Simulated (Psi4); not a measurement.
# Run report: C2H4AlF, energy and gradient calculation

The run: energy and gradient calculation of C2H4AlF. Method and program: PBE0/def2-TZVPP, RKS (Psi4 1.11).

The geometry comes from this level: PBE0-D4/def2-TZVP.

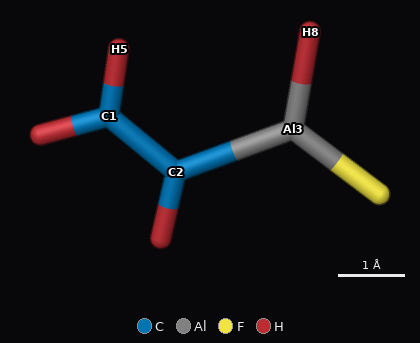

Figure 1. The structure as given in the input (stick view, seen at a tilt; atoms are numbered from 1 in the order of the input). Sticks mark near contacts. Bond lengths as drawn: Al–C 1.93 Å, Al–F 1.65 Å, Al–H 1.58 Å, C–C 1.34 Å and C–H 1.09 Å.

## Results in brief

| quantity | value |
| --- | --- |
| outcome | converged |
| total energy | −420.708498 hartree |
| basis functions | 191 |
| largest force | 0.037 eV/Å |
| HOMO | −8.36 eV |
| LUMO | −1.40 eV |
| dipole moment | 2.02 D |
| hardware | 1 thread of AMD EPYC (Zen 3), 24 GiB of memory available, shared host |
| wall time | 21 s |
| peak memory | 1 GiB |

## The input (c2h4alf.py)
```python
import psi4

psi4.set_memory(1600000000)
psi4.set_num_threads(1)
psi4.core.set_output_file('psi4.out', False)

geom = psi4.geometry("""
C      0.611900     1.238300    -0.082900
C     -0.207300     0.389100     0.543300
Al    -0.435800    -1.365900    -0.215900
F     -1.430800    -2.467800     0.507700
H      1.139800     0.961500    -0.994300
H      0.802500     2.249300     0.272800
H     -0.698800     0.740100     1.449200
H      0.310600    -1.801800    -1.535700
units angstrom
symmetry c1
""")

psi4.set_options(dict(basis='def2-TZVPP', scf_type='df', orbital_optimizer_package='ooo'))

result = psi4.gradient("pbe0")
print('gradient / Eh bohr^-1')
print(result.np.round(6))
```

Run as:
```bash
python c2h4alf.py
```

## What the program printed
```
gradient() will perform analytic gradient computation.

   => Loading Basis Set <=

    Name: DEF2-TZVPP
    Role: ORBITAL
    Keyword: BASIS

         ---------------------------------------------------------
                                   SCF
                              RKS Reference
                        1 Threads,   1525 MiB Core
         ---------------------------------------------------------

  ==> Geometry <==

    Molecular point group: c1
    Full point group: C1

    Geometry (in Angstrom), charge = 0, multiplicity = 1:

       Center              X                  Y                   Z               Mass
    ------------   -----------------  -----------------  -----------------  -----------------
         C            1.051292828084     2.076600027121    -0.198161577580    12.000000000000
         C            0.232092828084     1.227400027121     0.428038422420    12.000000000000
         AL           0.003592828084    -0.527599972879    -0.331161577580    26.981538530000
         F           -0.991407171916    -1.629499972879     0.392438422420    18.998403162730
         H            1.579192828084     1.799800027121    -1.109561577580     1.007825032230
         H            1.241892828084     3.087600027121     0.157538422420     1.007825032230
         H           -0.259407171916     1.578400027121     1.333938422420     1.007825032230
         H            0.749992828084    -0.963499972879    -1.650961577580     1.007825032230

  Running in c1 symmetry.

  Rotational constants: A =      0.85086  B =      0.09582  C =      0.08612 [cm^-1]
  Rotational constants: A =  25508.27353  B =   2872.54202  C =   2581.80125 [MHz]
  Nuclear repulsion =  136.223402690787367

  Charge       = 0
  Multiplicity = 1
  Electrons    = 38
  Nalpha       = 19
  Nbeta        = 19

  ==> Algorithm <==

  SCF Algorithm Type is DF.
  DIIS enabled.
  MOM disabled.
  Fractional occupation disabled.
  Guess Type is SAD.
  Energy threshold   = 1.00e-08
  Density threshold  = 1.00e-08
  Integral threshold = 1.00e-12

  ==> Primary Basis <==

  Basis Set: DEF2-TZVPP
    Blend: DEF2-TZVPP
    Number of shells: 71
    Number of basis functions: 191
    Number of Cartesian functions: 216
    Spherical Harmonics?: true
    Max angular momentum: 3

  ==> DFT Potential <==

   => LibXC <=

    Version 7.1.2

   => Composite Functional: PBE0 <=

    PBE0 Hyb-GGA Exchange-Correlation Functional

    Deriv               =              1
    GGA                 =           TRUE
    Meta                =          FALSE

    Exchange Hybrid     =           TRUE
    MP2 Hybrid          =          FALSE

   => Exchange Functionals <=

    0.7500   Perdew, Burke & Ernzerhof

   => Exact (HF) Exchange <=

    0.2500               HF

   => Correlation Functionals <=

    1.0000   Perdew, Burke & Ernzerhof

   => LibXC Density Thresholds  <==

    XC_HYB_GGA_XC_PBEH:  1.00E-15

   => Molecular Quadrature <=

    Radial Scheme          =       TREUTLER
    Pruning Scheme         =           NONE
    Nuclear Scheme         =       TREUTLER

    Blocking Scheme        =         OCTREE
    BS radius alpha        =              1
    Pruning alpha          =              1
    Radial Points          =             75
    Spherical Points       =            302
    Total Points           =         173910
    Total Blocks           =           1341
    Max Points             =            256
    Max Functions          =            183
    Weights Tolerance      =       1.00E-15

   => Loading Basis Set <=

    Name: (DEF2-TZVPP AUX)
    Role: JKFIT
    Keyword: DF_BASIS_SCF

  ==> Integral Setup <==

  DFHelper Memory: AOs need 0.117 GiB; user supplied 0.433 GiB.
  SCF_SUBTYPE=INCORE selected. In-core MEM_DF algorithm will be used.
  Using in-core AOs.

  ==> MemDFJK: Density-Fitted J/K Matrices <==

    J tasked:                   Yes
    K tasked:                   Yes
    wK tasked:                   No
    Memory [MiB]:               443
    Algorithm:                 Core
    Schwarz Cutoff:           1E-12
    Mask sparsity (%):       6.9132
    Fitting Condition:        1E-10

   => Auxiliary Basis Set <=

  Basis Set: (DEF2-TZVPP AUX)
    Blend: DEF2-UNIVERSAL-JKFIT
    Number of shells: 137
    Number of basis functions: 427
    Number of Cartesian functions: 506
    Spherical Harmonics?: true
    Max angular momentum: 4

  Cached 100.0% of DFT collocation blocks in 0.684 [GiB].

  Minimum eigenvalue in the overlap matrix is 1.7054495807E-04.
  Reciprocal condition number of the overlap matrix is 2.2464699711E-05.
    Using symmetric orthogonalization.

  ==> Pre-Iterations <==

  SCF Guess: Superposition of Atomic Densities via on-the-fly atomic UHF (no occupation information).

   -------------------------
    Irrep   Nso     Nmo
   -------------------------
     A        191     191
   -------------------------
    Total     191     191
   -------------------------

  ==> Iterations <==

                           Total Energy        Delta E     RMS |[F,P]|

   @DF-RKS iter SAD:  -419.79828204795797   -4.19798e+02   0.00000e+00
   @DF-RKS iter   1:  -420.36745923417391   -4.20367e+02   4.54624e-03 ADIIS+DIIS
   @DF-RKS iter   2:  -420.36745923417391    0.00000e+00   5.84439e-03 EDIIS+DIIS
   @DF-RKS iter   3:  -420.70416346204917   -3.36704e-01   6.20106e-04 EDIIS+DIIS
   @DF-RKS iter   4:  -420.70696279455649   -2.79933e-03   3.37855e-04 ADIIS+DIIS
   @DF-RKS iter   5:  -420.70840353998165   -1.44075e-03   8.09785e-05 ADIIS+DIIS
   @DF-RKS iter   6:  -420.70849467270108   -9.11327e-05   1.37446e-05 DIIS
   @DF-RKS iter   7:  -420.70849518118945   -5.08488e-07   1.18937e-05 DIIS
   @DF-RKS iter   8:  -420.70849782314389   -2.64195e-06   1.52118e-06 DIIS
   @DF-RKS iter   9:  -420.70849786614974   -4.30059e-08   3.98854e-07 DIIS
   @DF-RKS iter  10:  -420.70849786720009   -1.05035e-09   3.15125e-07 DIIS
   @DF-RKS iter  11:  -420.70849786824425   -1.04416e-09   3.58979e-08 DIIS
   @DF-RKS iter  12:  -420.70849786826227   -1.80194e-11   1.84652e-08 DIIS
   @DF-RKS iter  13:  -420.70849786827125   -8.98126e-12   6.14881e-09 Converged
  Energy and wave function converged.

  ==> Post-Iterations <==

   Electrons on quadrature grid:
      Ntotal   =   38.0000018260 ; deviation = 1.826e-06

    Orbital Energies [Eh]
    ---------------------

    Doubly Occupied:

       1A    -56.152285     2A    -24.724423     3A    -10.244736
       4A    -10.221312     5A     -4.184147     6A     -2.718873
       7A     -2.712635     8A     -2.710101     9A     -1.167823
      10A     -0.792397    11A     -0.592514    12A     -0.492821
      13A     -0.469941    14A     -0.428545    15A     -0.419102
      16A     -0.414138    17A     -0.364730    18A     -0.308265
      19A     -0.307305

    Virtual:

      20A     -0.051550    21A      0.012260    22A      0.013415
      23A      0.038260    24A      0.080815    25A      0.095431
      26A      0.119348    27A      0.145770    28A      0.150682
      29A      0.184370    30A      0.185352    31A      0.216433
      32A      0.217578    33A      0.224808    34A      0.232765
      35A      0.263375    36A      0.266559    37A      0.278909
      38A      0.328811    39A      0.335420    40A      0.368403
      41A      0.403899    42A      0.408405    43A      0.452582
      44A      0.470752    45A      0.480804    46A      0.490824
      47A      0.551977    48A      0.561381    49A      0.569523
      50A      0.593477    51A      0.626039    52A      0.657903
      53A      0.665806    54A      0.670157    55A      0.732143
      56A      0.742507    57A      0.758224    58A      0.774183
      59A      0.788483    60A      0.817985    61A      0.825427
      62A      0.858518    63A      0.876377    64A      0.892906
      65A      0.906470    66A      0.939520    67A      0.967082
      68A      0.974981    69A      1.002759    70A      1.046584
      71A      1.053994    72A      1.088980    73A      1.089138
      74A      1.123698    75A      1.153625    76A      1.171198
      77A      1.249210    78A      1.269802    79A      1.270736
      80A      1.327823    81A      1.357953    82A      1.398385
      83A      1.428240    84A      1.445350    85A      1.470695
      86A      1.491468    87A      1.508079    88A      1.518826
      89A      1.674613    90A      1.675356    91A      1.790790
      92A      1.918213    93A      1.980394    94A      2.017938
      95A      2.083465    96A      2.094907    97A      2.105705
      98A      2.217044    99A      2.240400   100A      2.295013
     101A      2.366668   102A      2.499544   103A      2.504314
     104A      2.608659   105A      2.627208   106A      2.647971
     107A      2.690719   108A      2.733609   109A      2.750161
     110A      2.791725   111A      2.845804   112A      2.869489
     113A      2.886282   114A      2.908615   115A      2.985059
     116A      2.994817   117A      3.087360   118A      3.093985
     119A      3.119855   120A      3.151324   121A      3.222491
     122A      3.223791   123A      3.250889   124A      3.255115
     125A      3.297715   126A      3.303702   127A      3.325685
     128A      3.334208   129A      3.352876   130A      3.410851
     131A      3.439223   132A      3.497783   133A      3.515801
     134A      3.546909   135A      3.553266   136A      3.569941
     137A      3.619582   138A      3.632897   139A      3.719605
     140A      3.726448   141A      3.756880   142A      3.769992
     143A      3.817678   144A      3.894958   145A      3.909373
     146A      3.923030   147A      3.932583   148A      3.964637
     149A      3.984968   150A      4.020309   151A      4.086501
     152A      4.157555   153A      4.163551   154A      4.216206
     155A      4.283278   156A      4.350130   157A      4.366068
     158A      4.492063   159A      4.584339   160A      4.595756
     161A      4.645750   162A      4.709116   163A      4.742788
     164A      4.917212   165A      4.996956   166A      5.021128
     167A      5.183962   168A      5.248481   169A      5.382455
     170A      5.468435   171A      5.631752   172A      6.054648
     173A      6.909625   174A      6.915463   175A      6.919977
     176A      6.920470   177A      6.923140   178A      6.936019
     179A      6.971084   180A      8.325779   181A      8.377083
     182A      8.581318   183A      8.590006   184A      8.728805
     185A      8.905992   186A      9.221969   187A      9.648198
     188A      9.833066   189A     22.780178   190A     23.494481
     191A     57.013209

    Final Occupation by Irrep:
              A
    DOCC [    19 ]
    NA   [    19 ]
    NB   [    19 ]

  @DF-RKS Final Energy:  -420.70849786827046

   => Energetics <=

    Nuclear Repulsion Energy =            136.2234026907873670
    One-Electron Energy =                -852.8158132262899471
    Two-Electron Energy =                 327.0825505026347173
    DFT Exchange-Correlation Energy =     -31.1986378354025611
    Empirical Dispersion Energy =           0.0000000000000000
    VV10 Nonlocal Energy =                  0.0000000000000000
    Total Energy =                       -420.7084978682704559

Computation Completed

Properties will be evaluated at   0.000000,   0.000000,   0.000000 [a0]

Properties computed using the SCF density matrix

 Multipole Moments:

 ------------------------------------------------------------------------------------
     Multipole            Electronic (a.u.)      Nuclear  (a.u.)        Total (a.u.)
 ------------------------------------------------------------------------------------

 L = 1.  Multiply by 2.5417464519 to convert [e a0] to [Debye]
 Dipole X            :         -3.6611590            4.0365069            0.3753479
 Dipole Y            :         -6.4915116            7.1847407            0.6932291
 Dipole Z            :          1.1509094           -1.2527749           -0.1018656
 Magnitude           :                                                    0.7948768

 ------------------------------------------------------------------------------------

	total time  =         17 seconds =       0.28 minutes

         ------------------------------------------------------------
                                   SCF GRAD
         ------------------------------------------------------------

  ==> Geometry <==

    Molecular point group: c1
    Full point group: C1

    Geometry (in Angstrom), charge = 0, multiplicity = 1:

       Center              X                  Y                   Z               Mass
    ------------   -----------------  -----------------  -----------------  -----------------
         C            1.051292828084     2.076600027121    -0.198161577580    12.000000000000
         C            0.232092828084     1.227400027121     0.428038422420    12.000000000000
         AL           0.003592828084    -0.527599972879    -0.331161577580    26.981538530000
         F           -0.991407171916    -1.629499972879     0.392438422420    18.998403162730
         H            1.579192828084     1.799800027121    -1.109561577580     1.007825032230
         H            1.241892828084     3.087600027121     0.157538422420     1.007825032230
         H           -0.259407171916     1.578400027121     1.333938422420     1.007825032230
         H            0.749992828084    -0.963499972879    -1.650961577580     1.007825032230

  Nuclear repulsion =  136.223402690787367

  ==> Basis Set <==

  Basis Set: DEF2-TZVPP
    Blend: DEF2-TZVPP
    Number of shells: 71
    Number of basis functions: 191
    Number of Cartesian functions: 216
    Spherical Harmonics?: true
    Max angular momentum: 3

  ==> DFJKGrad: Density-Fitted SCF Gradients <==

    Gradient:                    1
    J tasked:                  Yes
    K tasked:                  Yes
    wK tasked:                  No
    Integrals threads:           1
    Memory [MiB]:             1144
    Schwarz Cutoff:          1E-12
    Fitting Condition:       1E-10

   => Auxiliary Basis Set <=

  Basis Set: (DEF2-TZVPP AUX)
    Blend: DEF2-UNIVERSAL-JKFIT
    Number of shells: 137
    Number of basis functions: 427
    Number of Cartesian functions: 506
    Spherical Harmonics?: true
    Max angular momentum: 4

  ==> DFT Potential <==

   => LibXC <=

    Version 7.1.2

   => Composite Functional: PBE0 <=

    PBE0 Hyb-GGA Exchange-Correlation Functional

    Deriv               =              1
    GGA                 =           TRUE
    Meta                =          FALSE

    Exchange Hybrid     =           TRUE
    MP2 Hybrid          =          FALSE

   => Exchange Functionals <=

    0.7500   Perdew, Burke & Ernzerhof

   => Exact (HF) Exchange <=

    0.2500               HF

   => Correlation Functionals <=

    1.0000   Perdew, Burke & Ernzerhof

   => LibXC Density Thresholds  <==

    XC_HYB_GGA_XC_PBEH:  1.00E-15

   => Molecular Quadrature <=

    Radial Scheme          =       TREUTLER
    Pruning Scheme         =           NONE
    Nuclear Scheme         =       TREUTLER

    Blocking Scheme        =         OCTREE
    BS radius alpha        =              1
    Pruning alpha          =              1
    Radial Points          =             75
    Spherical Points       =            302
    Total Points           =         173910
    Total Blocks           =           1341
    Max Points             =            256
    Max Functions          =            183
    Weights Tolerance      =       1.00E-15

  -Total Gradient:
     Atom            X                  Y                   Z
    ------   -----------------  -----------------  -----------------
       1       -0.000406567780    -0.000550059016     0.000234542883
       2        0.000291958271    -0.000089082519    -0.000464679252
       3       -0.000037929509     0.000173095842     0.000159206749
       4        0.000130581054     0.000159534775    -0.000077456572
       5        0.000211451186    -0.000136107016    -0.000384620320
       6        0.000114126015     0.000525836682     0.000174999802
       7       -0.000250383747     0.000145726356     0.000427201417
       8        0.000110340711    -0.000057554557    -0.000195882807

	total time  =          3 seconds =       0.05 minutes
```

## Standard output
```
gradient / Eh bohr^-1
[[-4.07e-04 -5.50e-04  2.35e-04]
 [ 2.92e-04 -8.90e-05 -4.65e-04]
 [-3.80e-05  1.73e-04  1.59e-04]
 [ 1.31e-04  1.60e-04 -7.70e-05]
 [ 2.11e-04 -1.36e-04 -3.85e-04]
 [ 1.14e-04  5.26e-04  1.75e-04]
 [-2.50e-04  1.46e-04  4.27e-04]
 [ 1.10e-04 -5.80e-05 -1.96e-04]]
```

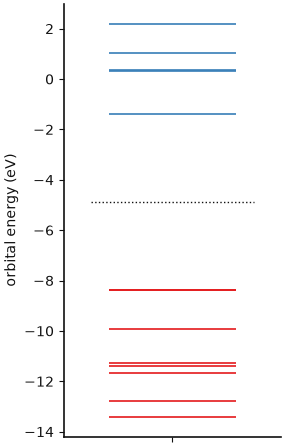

Figure 2. Orbital energies near the frontier; the dotted line parts filled from empty levels, and levels within 0.02 eV of each other stand side by side. Highest filled −8.36 eV, lowest empty −1.40 eV, 6.96 eV apart.
